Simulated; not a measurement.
# How strongly the parts of phosphorene, 3 layers, N on P sites (72 atoms) bind: runs compared

Aim: the interaction energy between the two parts of phosphorene, 3 layers, N on P sites (72 atoms) and its distance dependence.

Computed with an electronic-structure code: Kohn-Sham DFT, LDA, PAW (set soft_2), plane waves.

### 1. The cell as built

The cell holds 72 atoms: 48 P and 24 N. Its edges and angles: a = 10.340 Å, b = 9.102 Å, c = 29.176 Å, α = 90.0°, β = 90.0°, γ = 90.0°. It derives from P (phosphorene) and N. 3 layers of phosphorene (a = 3.314 Å), 3 x 2 cells, biaxial strain +4 %, every second layer slid by 0.500 of a1; facing planes 3.38, 3.4 Å apart; 16 Å of vacuum; 24 of 72 P replaced by N at random; displaced by a Gaussian of 0.02 Å. Regions: layer 1, 24 atoms (18 P and 6 N); layer 2, 24 atoms (9 N and 15 P); layer 3, 24 atoms (9 N and 15 P). Vacuum lies along c.

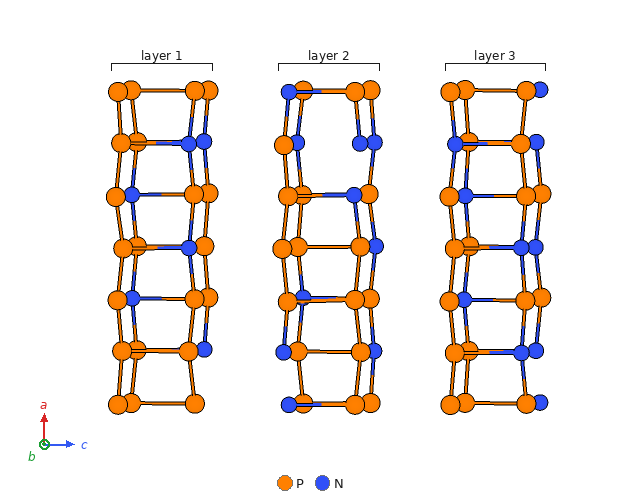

The cell as built. Bonds to atoms that aren't drawn are left out. Some periodic images of atoms are drawn too.

### 2. The reference run

The reference is a single point at the end of the relaxation.

The parts (lower: layer 1 and layer 2 and upper: layer 3) keep their atoms where they stand in it, and shifted cells move the upper part rigidly.

Its input, with most atom lines left out:

```yaml
crystal:
  lattice:
    - [10.3397, 0.0, 0.0]
    - [0.0, 9.1021, 0.0]
    - [0.0, 0.0, 29.176]
  atoms:
    - { symbol: P, position: [0.06134, 0.25033, 0.41025] }
    - { symbol: P, position: [0.10957, 0.83813, 0.36899] }
    - { symbol: "N", position: [0.34459, 0.22112, 0.37202] }
    - { symbol: P, position: [0.34215, 0.37987, 0.34691] }
    - { symbol: P, position: [0.0529, 0.63251, 0.40704] }
    - { symbol: P, position: [0.07655, 0.43924, 0.35932] }
    - { symbol: P, position: [0.27561, 0.54624, 0.40224] }
    [... atom lines 8 to 72 left out ...]
kpoints:
  mp_grid: { grid: [1, 2, 1] }
hamiltonian:
  xc: lda
scf:
  occupations: { method: fermi_dirac, width: 0.05 }
output:
  forces: true
  populations: intrinsic
  dos:
    method: { smearing: { sigma: 0.08 } }
    de: 0.1
    projected:
      site_lists:
        "N": ["N"]
        P: [P]
        layer_1: [0, 1, 2, 3, 4, 5, 6, 7, 8, 9, 10, 11, 12, 13, 14, 15, 16, 17, 18, 19, 20, 21, 22, 23]
        layer_2: [24, 25, 26, 27, 28, 29, 30, 31, 32, 33, 34, 35, 36, 37, 38, 39, 40, 41, 42, 43, 44, 45, 46, 47]
        layer_3: [48, 49, 50, 51, 52, 53, 54, 55, 56, 57, 58, 59, 60, 61, 62, 63, 64, 65, 66, 67, 68, 69, 70, 71]
  eigenvalues: true
  write_density: true
  write_potential: true
  volumetric_format: npy
  elf: true
```

```
free energy per atom   : -608.4327 eV/atom
r.m.s. force component : 0.01337 eV/Å
```

Levels near the Fermi energy are neither full nor empty under the smearing, so no gap is quoted.

### 3. The runs

Each row is one run, on 4 threads of Arm Neoverse N1, shared host. The free energy is the program's total, comparable only between runs with the same functional, potentials and atoms, or as a whole against its parts.

| run | atoms | outcome | ionic steps, all passes | free energy (eV) | time | host memory (GiB) |
| --- | --- | --- | --- | --- | --- | --- |
| Single point at the start | 72 | converged | - | -43714.718 | 66 s | 6.5 |
| Relaxation | 72 | stopped at the step limit | 120 | -43807.152 | 84 min | 6.7 |
| Single point at the relaxed geometry | 72 | converged | - | -43807.152 | 2 min | 6.6 |
| The lower part alone | 48 | converged | - | -29555.465 | 60 s | 4.7 |
| The upper part alone | 24 | converged | - | -14249.557 | 24 s | 2.8 |
| Upper part moved by +0.3 Å | 72 | converged | - | -43806.915 | 60 s | 6.6 |
| Upper part moved by -0.3 Å | 72 | converged | - | -43806.588 | 82 s | 6.6 |
| Upper part moved by +0.8 Å | 72 | converged | - | -43806.226 | 62 s | 6.6 |
| Upper part moved by +1.6 Å | 72 | converged | - | -43805.465 | 66 s | 6.6 |
| Upper part moved by +3 Å | 72 | converged | - | -43805.072 | 70 s | 6.6 |
| Whole cell, r2SCAN+rVV10 | 72 | converged | - | -45629.203 | 7.1 min | 11 |
| Lower part, r2SCAN+rVV10 | 48 | converged | - | -30791.898 | 7.5 min | 11 |
| Upper part, r2SCAN+rVV10 | 24 | converged | - | -14835.322 | 5.4 min | 9.3 |
| Whole cell, PBE | 72 | converged | - | -45472.029 | 55 s | 6.7 |
| Lower part, PBE | 48 | converged | - | -30685.366 | 37 s | 4.8 |
| Upper part, PBE | 24 | converged | - | -14786.591 | 16 s | 2.9 |
| Whole cell, r2SCAN+D4 | 72 | converged | - | -45667.080 | 2.8 min | 12 |
| Lower part, r2SCAN+D4 | 48 | converged | - | -30817.567 | 2.5 min | 9.5 |
| Upper part, r2SCAN+D4 | 24 | converged | - | -14847.568 | 91 s | 7.3 |

In some runs the program notes that the exchange-correlation potential is rough where the density is thin and it cut back its work space to fit the memory limit.

### 4. Interaction energy

Whole cell less its two parts, each frozen at the geometry of the whole and solved in the same cell with the same functional, so that energy zeros cancel. The upper part is 'layer 3' and the lower part 'layer 1 and layer 2'. The nearest atoms of the two parts stand 2.38 Å apart. The face is 94.11 Å².

| functional | interaction energy (eV) | of it, the added dispersion term (eV) | per area (meV/Å²) | per area (J/m²) | per atom of the upper part (meV) |
| --- | --- | --- | --- | --- | --- |
| LDA | -2.130 | - | -22.6 | -0.36 | -88.7 |
| r2SCAN+rVV10 | -1.984 | - | -21.1 | -0.34 | -82.7 |
| PBE | -0.072 | - | -0.8 | -0.01 | -3.0 |
| r2SCAN+D4 | -1.946 | -1.256 | -20.7 | -0.33 | -81.1 |

### 5. Energy against separation

The upper part is moved rigidly along the normal from its place in the reference.

| shift (Å) | energy change (eV) | per area (meV/Å²) | share of the binding lost (%) |
| --- | --- | --- | --- |
| -0.3 | 0.565 | 6.00 | - |
| +0.0 | 0.000 | 0.00 | - |
| +0.3 | 0.237 | 2.52 | 11 |
| +0.8 | 0.926 | 9.84 | 43 |
| +1.6 | 1.687 | 17.92 | 79 |
| +3.0 | 2.080 | 22.10 | 98 |

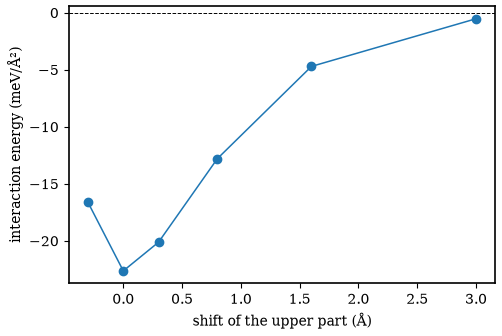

Interaction energy against the shift of the upper part; zero is the parts apart.

### 6. Levels of whole and parts

| cell | gap (eV) | vacuum level at the upper face, over the highest filled level, or over E_F where no gap is given (eV) | moment (μB) |
| --- | --- | --- | --- |
| whole | - | 5.11 | no spin |
| lower part | - | 4.89 | no spin |
| upper part | 0.739 | 5.42 | no spin |

A dash marks a cell without a clear gap, or without a flat potential in the vacuum.

### 7. What came out

The parts bind with 22.6 meV/Å² (2.13 eV for the cell) at the level LDA, the size of van der Waals binding between sheets. At this one geometry the functionals range from -22.6 (LDA) to -0.8 meV/Å² (PBE). The curvature over ±0.3 Å is 1.5×10²⁰ N/m³, and the energy rises faster on the near side. At +3.0 Å, 98 % of the binding is lost.

**Limits.** The functionals run at their own default cutoffs. The k-mesh is coarse for these cells; its error cancels only in part between whole and parts. The parts are frozen, so the energy of their deformation isn't counted. The relaxation stopped at its limit, so the geometry called relaxed here isn't at a minimum. No correction is made for dipoles across the vacuum, and the parts also feel their periodic images through it.

The DFT runs together took 2 h of wall time.

[Logs are printed without paths, hosts, clocks, repeated set-up lines and the standing remarks that a program may print on its own settings, such as how far it seeks lower states.]

[Hosts, paths, dates, database ids (printed as entryN), source tags and the programs' standing remarks are cut or masked in the printed files.]
